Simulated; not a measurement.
Geometry relaxation, with input and output: CH₅FGe

CH₅FGe, computed with RKS r2SCANh/def2-SVP.

The input holds or restrains some coordinates. It belongs to a series of runs on one base structure; here: pulled along the bonds that form and break, towards end B. Figures and captions count atoms from 1; the log counts them from 0 in places.

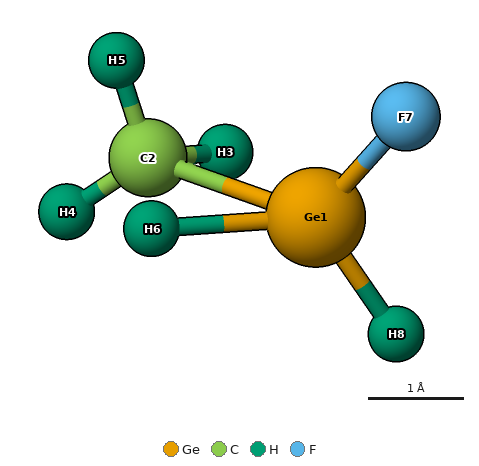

*The structure as given in the input (ball-and-stick view, seen at a tilt; atoms are numbered from 1 in the order of the input). Sticks mark near contacts.*

Bond lengths as drawn: C–Ge 2.16 Å, C–H 1.11 Å, F–Ge 1.68 Å and Ge–H 1.55 to 1.75 Å.

### Results in brief

| quantity | value |
| --- | --- |
| outcome | converged under the restraints of the input |
| total energy | −60341.0191 eV |
| mean-field energy | −60341.0191 eV |
| largest force (length of the vector) at the end, held atoms and coordinates included | 0.160 eV/Å |
| hardware | 2 threads of Arm Neoverse V2, 24 GiB of memory available, shared host |
| wall time | 30 s (CPU time 57 s) |
| peak memory | 0.18 GiB |

### Input file
```yaml
crystal:
  periodic: [false, false, false]
  atoms:
    - { symbol: Ge, position_ang: [0.0, 0.0, 0.0] }
    - { symbol: C, position_ang: [1.2381, 0.0, 1.7699] }
    - { symbol: H, position_ang: [0.2385, -0.3092, 2.1404] }
    - { symbol: H, position_ang: [2.0057, -0.7111, 2.1404] }
    - { symbol: H, position_ang: [1.4701, 1.0203, 2.1404] }
    - { symbol: H, position_ang: [1.7201, 0.0, 0.3225] }
    - { symbol: F, position_ang: [-0.7913, 1.3709, -0.5594] }
    - { symbol: H, position_ang: [-0.73, -1.2648, -0.5162] }
basis:
  gaussian: { orbitals: def2-SVP }
hamiltonian:
  xc: r2scanh
relax:
  f_tol: 0.15
  max_steps: 25
  restrain:
    - { distance: [1, 5], at: 1.11, k: 30.0 }
    - { distance: [0, 1], at: 3.16, k: 30.0 }
    - { distance: [0, 5], at: 2.75, k: 30.0 }
output:
  orbitals: {}
```

Run as:
```bash
dft run input.yaml --threads 2 --pin off --max-ram 3072MiB --backend cpu --events-out ev --progress --plain --runs-dir out
```

### The program's output
```
The last accepted step is kept in [file] (removed where the run ends without a failure and the disk answers)
Engine: dft, aarch64-unknown-linux-gnu
Functional definition: r2SCANh
  parameter a = 0.1
  parameter k0 = 0.174
  parameter k1 = 0.065
  parameter a1 = 4.9479
  exchange = (1 - a)*r2scan_x(k0 = k0, k1 = k1, a1 = a1) + a*exact_x
  correlation = r2scan_c
918 factors; integrals over basis functions are off by at most 3.2e-4 eV
mean field evaluation 1: about -60329.6148 eV, gradient 5.5e1 eV
mean field evaluation 2: about -60316.2328 eV, gradient 8.6e1 eV
mean field evaluation 4: about -60336.4740 eV, gradient 9.9e0 eV
mean field evaluation 8: about -60336.7634 eV, gradient 2.0e-1 eV
mean field evaluation 16: about -60336.7634 eV, gradient 3.4e-5 eV
mean field -60336.76344887 eV, -2217.3351590190 hartree, gradient 3.4e-5 eV, S^2 0.000000; 0 other end points of the search recorded, 0 dependent functions left out
the calculation of the forces begins
reference -60336.76345688 eV, -2217.3351593132 hartree; 26, 26 occupied and 59, 59 virtual orbitals, 918 factors
relax step   1: F+E_penalty+E_count = -60336.76344887 eV  Δ(F+E_penalty+E_count) = +0.000e0 eV  max|allowed force component| = 4.681e0 eV/Å  E_restraint = 32.58916054 eV  max|allowed force component, restraints' pulls added| = 4.200e1 eV/Å  Δτ_max = 0.0000 Å  (27 SCF iters, accepted)
  distance C 1 - H 5 = 1.5255 Å
  distance Ge 0 - C 1 = 2.1600 Å
  distance Ge 0 - H 5 = 1.7501 Å
these checks for a lower state are left out or cut short: starts, cluster_reference, orbital_swaps, neighbouring_geometries, increment
918 factors; integrals over basis functions are off by at most 3.6e-4 eV
mean field -60335.72911406 eV, -2217.2971479155 hartree, gradient 1.8e-5 eV, S^2 0.000000; 0 other end points of the search recorded, 0 dependent functions left out
[... from here on the field's lines of each further geometry are left out, up to the last ...]
relax step   2: F+E_penalty+E_count = -60335.72911406 eV  Δ(F+E_penalty+E_count) = +1.034e0 eV  max|allowed force component| = 6.555e0 eV/Å  E_restraint = 18.33568879 eV  max|allowed force component, restraints' pulls added| = 2.758e1 eV/Å  Δτ_max = 0.1949 Å  (39 SCF iters, accepted)
relax step   3: F+E_penalty+E_count = -60335.74223706 eV  Δ(F+E_penalty+E_count) = -1.312e-2 eV  max|allowed force component| = 7.829e0 eV/Å  E_restraint = 7.92448875 eV  max|allowed force component, restraints' pulls added| = 1.734e1 eV/Å  Δτ_max = 0.1948 Å  (44 SCF iters, accepted)
relax step   4: F+E_penalty+E_count = -60337.28903758 eV  Δ(F+E_penalty+E_count) = -1.547e0 eV  max|allowed force component| = 7.393e0 eV/Å  E_restraint = 1.49668122 eV  max|allowed force component, restraints' pulls added| = 9.186e0 eV/Å  Δτ_max = 0.1950 Å  (32 SCF iters, accepted)
relax step   5: F+E_penalty+E_count = -60339.08162384 eV  Δ(F+E_penalty+E_count) = -1.793e0 eV  max|allowed force component| = 4.875e0 eV/Å  E_restraint = 0.16933955 eV  max|allowed force component, restraints' pulls added| = 5.037e0 eV/Å  Δτ_max = 0.1949 Å  (30 SCF iters, accepted)
relax step   6: F+E_penalty+E_count = -60340.20336752 eV  Δ(F+E_penalty+E_count) = -1.122e0 eV  max|allowed force component| = 1.934e0 eV/Å  E_restraint = 0.00668124 eV  max|allowed force component, restraints' pulls added| = 2.320e0 eV/Å  Δτ_max = 0.1948 Å  (29 SCF iters, accepted)
relax step   7: F+E_penalty+E_count = -60340.80623463 eV  Δ(F+E_penalty+E_count) = -6.029e-1 eV  max|allowed force component| = 1.360e0 eV/Å  E_restraint = 0.08865775 eV  max|allowed force component, restraints' pulls added| = 3.694e0 eV/Å  Δτ_max = 0.1989 Å  (29 SCF iters, accepted)
relax step   8: F+E_penalty+E_count = -60340.92768322 eV  Δ(F+E_penalty+E_count) = -1.214e-1 eV  max|allowed force component| = 8.970e-1 eV/Å  E_restraint = 0.01749610 eV  max|allowed force component, restraints' pulls added| = 1.907e0 eV/Å  Δτ_max = 0.1389 Å  (26 SCF iters, accepted)
relax step   9: F+E_penalty+E_count = -60340.98008182 eV  Δ(F+E_penalty+E_count) = -5.240e-2 eV  max|allowed force component| = 5.264e-1 eV/Å  E_restraint = 0.00564242 eV  max|allowed force component, restraints' pulls added| = 9.584e-1 eV/Å  Δτ_max = 0.2000 Å  (28 SCF iters, accepted)
relax step  10: F+E_penalty+E_count = -60341.01415008 eV  Δ(F+E_penalty+E_count) = -3.407e-2 eV  max|allowed force component| = 1.461e-1 eV/Å  E_restraint = 0.00048684 eV  max|allowed force component, restraints' pulls added| = 9.105e-2 eV/Å  Δτ_max = 0.1287 Å  (28 SCF iters, accepted)
relax step  11: F+E_penalty+E_count = -60341.01476638 eV  Δ(F+E_penalty+E_count) = -6.163e-4 eV  max|allowed force component| = 2.697e-1 eV/Å  E_restraint = 0.00062584 eV  max|allowed force component, restraints' pulls added| = 2.706e-1 eV/Å  Δτ_max = 0.1947 Å  (28 SCF iters, accepted)
the calculation of the forces begins
reference -60341.01910579 eV, -2217.4915515262 hartree; 26, 26 occupied and 59, 59 virtual orbitals, 918 factors
relax step  12: F+E_penalty+E_count = -60341.01909748 eV  Δ(F+E_penalty+E_count) = -4.331e-3 eV  max|allowed force component| = 1.305e-1 eV/Å  E_restraint = 0.00042529 eV  max|allowed force component, restraints' pulls added| = 1.146e-1 eV/Å  Δτ_max = 0.0665 Å  (25 SCF iters, accepted)
  distance C 1 - H 5 = 1.1049 Å
  distance Ge 0 - C 1 = 3.1612 Å
  distance Ge 0 - H 5 = 2.7491 Å
918 factors; integrals over basis functions are off by at most 7.2e-4 eV
mean field evaluation 96: about -60323.6140 eV, gradient 9.6e1 eV
```

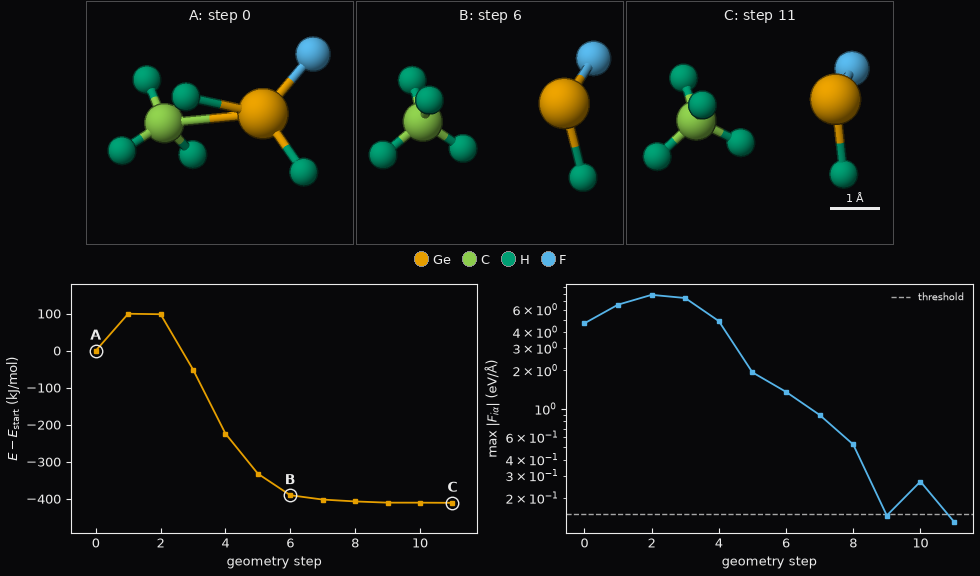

*Frames of the restrained relaxation (ball-and-stick view, seen at a tilt) above the curves, on which the letters mark them (the first geometry is step 0 here and step 1 in the log).*

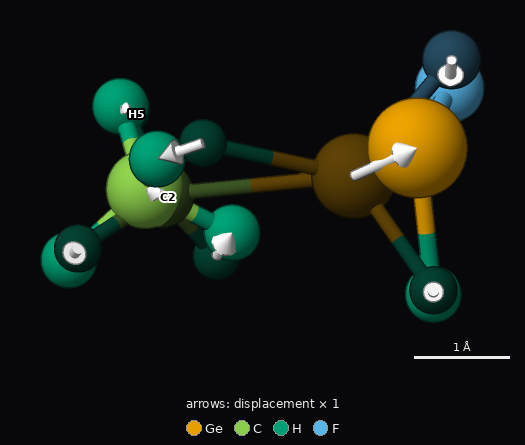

*Start (faint) and end (solid) with the displacements as white arrows, at true length (ball-and-stick view, seen at a tilt). The two geometries are laid on each other by the best rigid fit.*

Over 11 geometry steps the energy falls by 410.6 kJ/mol. The largest force component goes from 4.7 to 0.13 eV/Å. The largest move after the best rigid fit is that of Ge1, 0.99 Å. Largest moves by element: Ge 0.99 Å, H 0.55 Å, F 0.53 Å, C 0.20 Å. Distances before and after: Ge1–C2 2.160 → 3.161 Å, Ge1–H6 1.750 → 2.749 Å, C2–H6 1.526 → 1.105 Å, Ge1–F7 1.679 → 1.762 Å. New bonds form: C2–H6 (1.53 → 1.10 Å). Bonds break: Ge1–C2 (2.16 → 3.16 Å), Ge1–H6 (1.75 → 2.75 Å). Among the angles that change: F7–Ge1–H8 109.5° → 95.0°. (Atoms are counted from 1 in the order of the input.)

```
mean field -60341.01909748 eV, -2217.4915512206 hartree, gradient 6.5e-5 eV, S^2 0.000000; 1 other end points of the search recorded, 0 dependent functions left out
the calculation of the forces begins
reference -60341.01910579 eV, -2217.4915515262 hartree; 26, 26 occupied and 59, 59 virtual orbitals, 918 factors
Total energy: -60341.01910579 eV, -2217.4915515262 hartree
Atom 0 at    -0.139061     0.024259    -0.972225 Å, force    -0.054618     0.102417     0.085285 eV/Å
Atom 1 at     1.447600     0.009040     1.761953 Å, force     0.063323     0.003906    -0.123301 eV/Å
Atom 2 at     0.375575    -0.211545     1.682348 Å, force    -0.010995     0.021615     0.000522 eV/Å
Atom 3 at     1.893066    -0.688943     2.479517 Å, force     0.018857    -0.014959    -0.000432 eV/Å
Atom 4 at     1.576756     1.041416     2.107242 Å, force    -0.006172    -0.020936    -0.026126 eV/Å
Atom 5 at     1.964358    -0.110317     0.792653 Å, force    -0.091858     0.012407     0.130534 eV/Å
Atom 6 at    -1.077171     1.258102    -0.133306 Å, force     0.074272    -0.114567    -0.062908 eV/Å
Atom 7 at    -0.889923    -1.215912    -0.280182 Å, force     0.007190     0.010116    -0.003574 eV/Å
Dipole moment:     0.274054    -0.243481    -0.046698 e Å
```

### Trajectory as extended XYZ (Å, eV, eV/Å), 12 frames, from step=1 to step=12
```
8
Properties=species:S:1:pos:R:3:forces:R:3 step=1 energy=-60336.76345
Ge    0.0000    0.0000    0.0000    4.6812  -2.7074  -1.2430
C     1.2381    0.0000    1.7699   -2.7078   0.5801   2.8140
H     0.2385   -0.3092    2.1404    1.0494   0.0595   1.7325
H     2.0057   -0.7111    2.1404   -0.3287  -0.0689  -1.1018
H     1.4701    1.0203    2.1404   -0.3436  -0.3645  -0.3432
H     1.7201    0.0000    0.3225   -1.6703  -0.0204  -2.7237
F    -0.7913    1.3709   -0.5594   -0.8957   2.0309   0.0103
H    -0.7300   -1.2648   -0.5162    0.2155   0.4907   0.8548
8
Properties=species:S:1:pos:R:3:forces:R:3 step=2 energy=-60335.72911
Ge   -0.1497   -0.0246   -0.1224    6.5555  -2.4374  -0.1698
C     1.2972    0.0023    1.8147   -2.7845   0.6680  -0.0175
H     0.2531   -0.3071    2.1491    1.3500   0.1902   0.3106
H     2.0135   -0.7179    2.1393    0.6693  -0.8890  -0.0227
H     1.4719    1.0237    2.1419    0.0866   0.2051   0.0308
H     1.8133   -0.0004    0.4012   -2.9305  -0.0201  -0.4252
F    -0.8103    1.4021   -0.5687   -1.8586   3.6654  -0.1884
H    -0.7378   -1.2719   -0.5172   -1.0877  -1.3822   0.4822
8
Properties=species:S:1:pos:R:3:forces:R:3 step=3 energy=-60335.74224
Ge   -0.2827   -0.0483   -0.2627    7.8287   0.3750  -0.7461
C     1.3749    0.0096    1.8343   -0.0948   0.1604  -3.4662
H     0.2712   -0.3032    2.1394    1.8546   0.2492  -1.4284
H     2.0263   -0.7298    2.1457    1.6911  -1.4812   2.2204
H     1.4770    1.0287    2.1442    0.6062   0.7376   0.6935
H     1.8731    0.0038    0.5241   -2.5607   0.1346   4.4820
F    -0.8317    1.4413   -0.5707   -4.4720   4.9887  -1.0223
H    -0.7570   -1.2960   -0.5163   -4.8531  -5.1643  -0.7329
8
Properties=species:S:1:pos:R:3:forces:R:3 step=4 energy=-60337.28904
Ge   -0.3655   -0.0576   -0.4324    7.3925   1.5952  -1.1436
C     1.4863    0.0122    1.8245   -3.0898   0.7846  -2.9727
H     0.3035   -0.2988    2.1040    2.8075   0.4160  -1.5732
H     2.0559   -0.7510    2.1916    1.9860  -1.8269   2.5460
H     1.4902    1.0381    2.1563    0.8390   0.3867   0.7731
H     1.9289    0.0114    0.7108   -2.0481   0.1328   2.2511
F    -0.9102    1.5135   -0.5895   -3.4626   2.6958  -0.0330
H    -0.8378   -1.3616   -0.5273   -4.4245  -4.1842   0.1523
8
Properties=species:S:1:pos:R:3:forces:R:3 step=5 energy=-60339.08162
Ge   -0.3423   -0.0516   -0.6258    4.8753   1.2220  -2.0226
C     1.4876    0.0253    1.8360   -1.2313  -1.2775  -0.8450
H     0.3778   -0.2874    2.0687    1.6792   0.2220  -1.3080
H     2.0909   -0.7860    2.2495    0.2592   0.4544   1.2322
H     1.5083    1.0466    2.1770    0.7919   0.4274   0.8144
H     1.9451    0.0175    0.8055   -1.4746   0.1261   0.4018
F    -0.9865    1.5567   -0.5714   -2.0503   0.3996   0.6926
H    -0.9297   -1.4150   -0.5016   -2.8495  -1.5739   1.0345
8
Properties=species:S:1:pos:R:3:forces:R:3 step=6 energy=-60340.20337
Ge   -0.2649   -0.0424   -0.8042    1.9338   0.8336  -1.2484
C     1.4821    0.0008    1.8530   -0.4272   0.8510  -0.9012
H     0.4213   -0.2873    2.0221    0.3164  -0.1415  -0.8333
H     2.0912   -0.7595    2.2910    0.6401  -0.2919   1.3474
H     1.5378    1.0443    2.2081    0.5333  -0.4559   0.4370
H     1.9431    0.0185    0.8376   -1.1474   0.0170  -0.0187
F    -1.0507    1.5365   -0.5258   -0.6489  -1.0400   0.4729
H    -1.0086   -1.4050   -0.4435   -1.2001   0.2276   0.7443
8
Properties=species:S:1:pos:R:3:forces:R:3 step=7 energy=-60340.80623
Ge   -0.1476   -0.0396   -0.9336   -0.5386   0.7216   0.1796
C     1.4812   -0.0029    1.8430    0.5598   0.4823  -1.3600
H     0.4226   -0.2949    1.8935    0.0578  -0.1617  -0.5225
H     2.0706   -0.7373    2.3717    0.2177  -0.1316   0.8491
H     1.5397    1.0257    2.2204    0.2712  -0.1876   0.3140
H     2.0097    0.0095    0.8328   -1.1944  -0.0077   0.6761
F    -1.1394    1.3952   -0.4437    0.5586  -1.1953  -0.1836
H    -1.0856   -1.2496   -0.3461    0.0679   0.4800   0.0473
8
Properties=species:S:1:pos:R:3:forces:R:3 step=8 energy=-60340.92768
Ge   -0.1094   -0.0648   -0.9330   -0.5790   0.6045   0.2195
C     1.4845    0.0173    1.8196    0.3791  -0.0668  -0.8970
H     0.4080   -0.2331    1.7927    0.2458  -0.0310  -0.3264
H     2.0083   -0.7627    2.3759   -0.0221   0.0814   0.4770
H     1.5773    1.0192    2.2484    0.1659  -0.0576   0.2360
H     2.0247    0.0288    0.8307   -0.8379   0.0603   0.4896
F    -1.1458    1.2802   -0.3660    0.5309  -0.5165  -0.2378
H    -1.0964   -1.1788   -0.3303    0.1173  -0.0743   0.0392
8
Properties=species:S:1:pos:R:3:forces:R:3 step=9 energy=-60340.98008
Ge   -0.1191   -0.0188   -0.9520   -0.4056   0.3737   0.2408
C     1.4695   -0.0059    1.7932    0.1516  -0.0393  -0.5264
H     0.4037   -0.2889    1.7321    0.2297  -0.0210  -0.1872
H     1.9931   -0.7524    2.3994   -0.0543   0.1113   0.2746
H     1.5243    1.0055    2.2097    0.1375  -0.0648   0.1557
H     2.0063   -0.0027    0.8160   -0.5034   0.0343   0.2575
F    -1.1552    1.3094   -0.3812    0.3731  -0.3474  -0.1703
H    -0.9714   -1.1400   -0.1792    0.0714  -0.0468  -0.0447
8
Properties=species:S:1:pos:R:3:forces:R:3 step=10 energy=-60341.01415
Ge   -0.1414    0.0127   -0.9482    0.0554   0.0692  -0.0576
C     1.4644    0.0006    1.7734    0.0427  -0.0341  -0.1387
H     0.3979   -0.2523    1.6856    0.0319   0.0224   0.0241
H     1.9342   -0.7102    2.4637   -0.0167  -0.0051  -0.0198
H     1.5630    1.0209    2.1595   -0.0101   0.0121  -0.0234
H     1.9797   -0.0665    0.7989   -0.0759   0.0138   0.1461
F    -1.1249    1.2958   -0.2570    0.0177  -0.0910   0.0264
H    -0.9218   -1.1950   -0.2380   -0.0451   0.0128   0.0429
8
Properties=species:S:1:pos:R:3:forces:R:3 step=11 energy=-60341.01477
Ge   -0.1400   -0.0039   -0.9855   -0.1722   0.2697   0.2340
C     1.4386    0.0171    1.7528    0.0057  -0.0719  -0.0461
H     0.3675   -0.2075    1.6568    0.0383   0.0575   0.0289
H     1.8803   -0.6962    2.4593    0.0158   0.0026  -0.0404
H     1.5612    1.0403    2.1260   -0.0226  -0.0083  -0.0500
H     1.9613   -0.0774    0.7854   -0.0521   0.0135   0.0967
F    -1.0209    1.2511   -0.0985    0.1736  -0.2326  -0.2021
H    -0.8968   -1.2172   -0.2582    0.0135  -0.0305  -0.0210
8
Properties=species:S:1:pos:R:3:forces:R:3 step=12 energy=-60341.01910
Ge   -0.1391    0.0243   -0.9722   -0.0546   0.1024   0.0853
C     1.4476    0.0090    1.7620    0.0633   0.0039  -0.1233
H     0.3756   -0.2115    1.6823   -0.0110   0.0216   0.0005
H     1.8931   -0.6889    2.4795    0.0189  -0.0150  -0.0004
H     1.5768    1.0414    2.1072   -0.0062  -0.0209  -0.0261
H     1.9644   -0.1103    0.7927   -0.0919   0.0124   0.1305
F    -1.0772    1.2581   -0.1333    0.0743  -0.1146  -0.0629
H    -0.8899   -1.2159   -0.2802    0.0072   0.0101  -0.0036
```

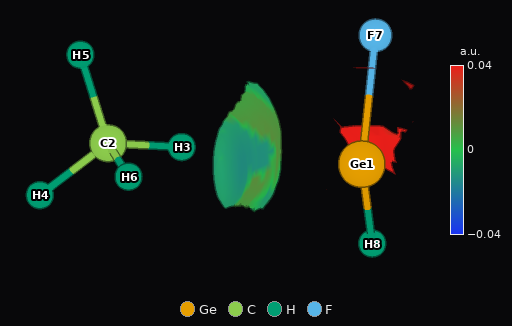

*Non-covalent interaction (NCI) plot: the surface where the reduced density gradient is 0.6, for densities under 0.05 a.u., coloured by sign(λ₂)ρ; seen face on.*

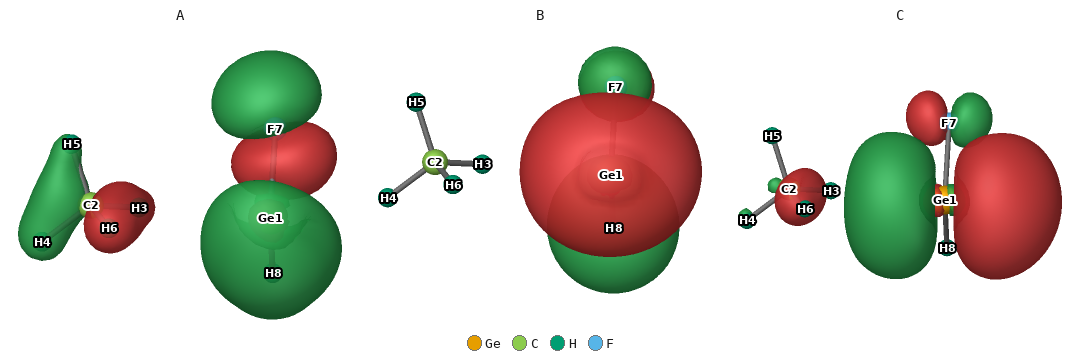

*Three frontier orbitals at ±0.1 Å⁻³ᐟ² (green and red are the two phases).*

A is the HOMO−1 (−9.90 eV). By Hirshfeld shares it lies mainly on F7 (60 %) and Ge1 (25 %). B is the HOMO (−6.54 eV). Its weight (Hirshfeld) is mainly on Ge1 (60 %), H8 (25 %) and F7 (10 %). C is the LUMO (−2.74 eV). By Hirshfeld shares it lies mainly on Ge1 (80 %). The HOMO–LUMO gap is 3.80 eV between the orbital energies.

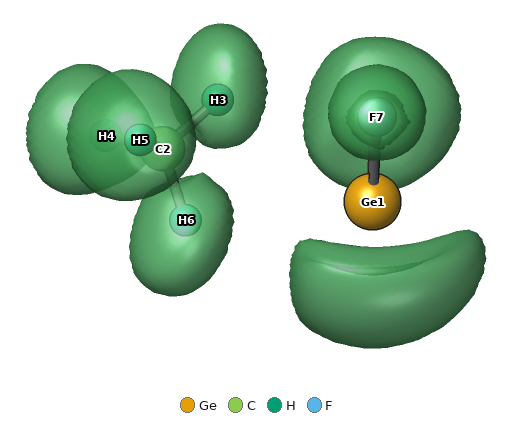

*Isosurface of the ELF at 0.8 (green), seen from the side. Only the valence region is drawn (cores and ρ < 0.01 e/Å³ removed).*

Profiles from the grid: C2···Ge1 (3.16 Å): the ELF is only about 0.05 between them. Ge–F (1.76 Å): the ELF peaks at about 0.80 in the valence shell of F, 0.5 Å from its nucleus, and is about 0.20 at the midpoint.
